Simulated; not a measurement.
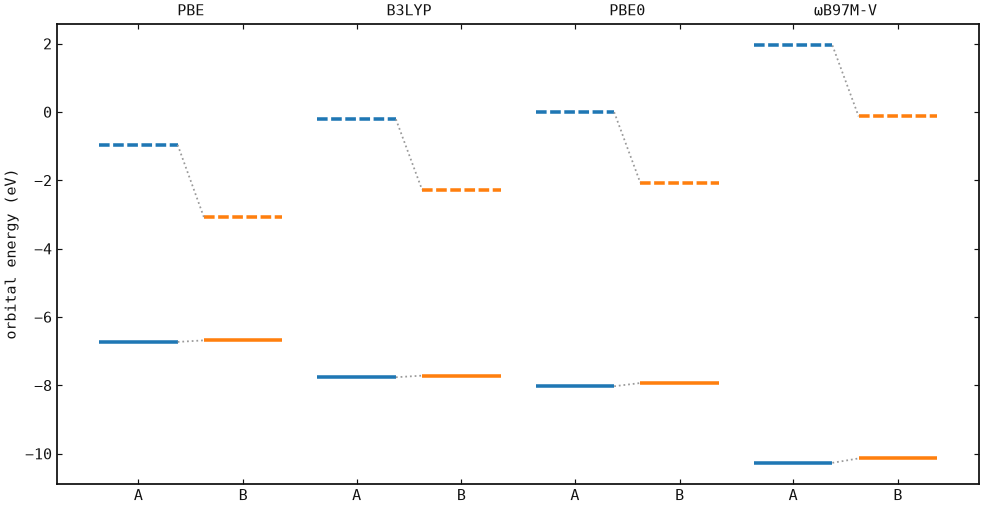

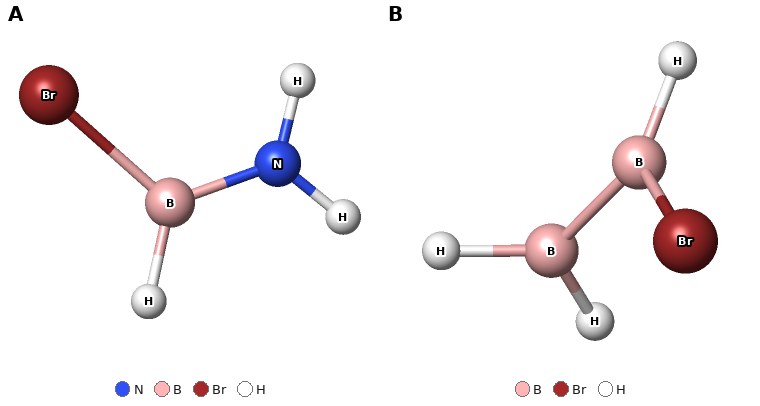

One change: A, BNH₃Br (SMILES NBBr), becomes B, B₂H₃Br (SMILES BBBr). NH₂ on B is replaced by BH₂. HOMO (solid) and LUMO (dashed) computed in def2-TZVPP at PBE0-D4/def2-TZVP geometries, both minima by their frequencies, gas phase. Empty levels above zero depend strongly on the basis.

> What does the change do to HOMO and LUMO?

PBE: the HOMO rises by 0.05 eV, the LUMO falls by 2.11 eV, and the separation goes from 5.77 to 3.61 eV. B3LYP: the HOMO rises by 0.05 eV, the LUMO falls by 2.07 eV, and the separation goes from 7.55 to 5.44 eV. PBE0: the HOMO rises by 0.09 eV, the LUMO falls by 2.07 eV, and the separation goes from 8.02 to 5.86 eV. ωB97M-V: the HOMO rises by 0.13 eV, the LUMO falls by 2.08 eV, and the separation goes from 12.22 to 10.01 eV.

> Do the functionals agree on the effect?

They agree on the direction for both levels; the HOMO shift lies between 0.05 and 0.13 eV and the LUMO shift between −2.11 and −2.07 eV, while the separations themselves differ by up to 6.5 eV between functionals.
